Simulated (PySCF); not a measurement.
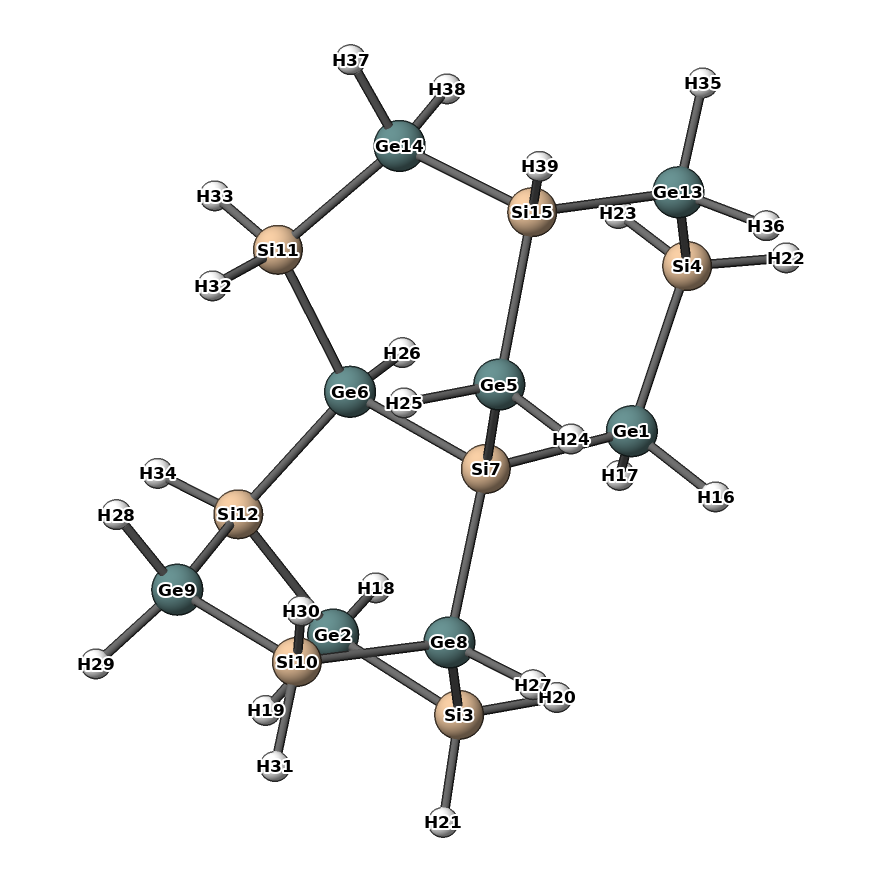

The questions are on isotropic NMR shieldings of the H atoms. Computed geometry: GFN2-xTB optimisation. No frequency run is at hand to confirm it as a minimum. Properties computed with GIAO KT3/pcSseg-1 NMR shielding, non-relativistic, gas phase (PySCF 2.14.0).

Give the isotropic NMR shieldings of the H atoms atom by atom.

| atom | σ (ppm) |
| --- | --- |
| H16 | 28.18 |
| H17 | 28.06 |
| H18 | 28.15 |
| H19 | 28.11 |
| H20 | 27.74 |
| H21 | 27.86 |
| H22 | 27.92 |
| H23 | 27.82 |
| H24 | 28.22 |
| H25 | 27.92 |
| H26 | 27.79 |
| H27 | 28.18 |
| H28 | 28.16 |
| H29 | 28.25 |
| H30 | 27.74 |
| H31 | 27.86 |
| H32 | 27.85 |
| H33 | 28.10 |
| H34 | 28.10 |
| H35 | 28.22 |
| H36 | 28.25 |
| H37 | 28.03 |
| H38 | 28.32 |
| H39 | 27.80 |

The geometry is semi-empirical. Around Ge, Si such bond lengths and angles can be off by a tenth of an ångström or more and by several degrees, and values that hang on the shape move with them.

Timing: the KT3/pcSseg-1 NMR shielding run behind this (39 atoms in its input) took 34 s (wall time) on 2 threads of Arm Neoverse V2, with a peak memory of 1.4 GiB. The host was shared with other jobs.
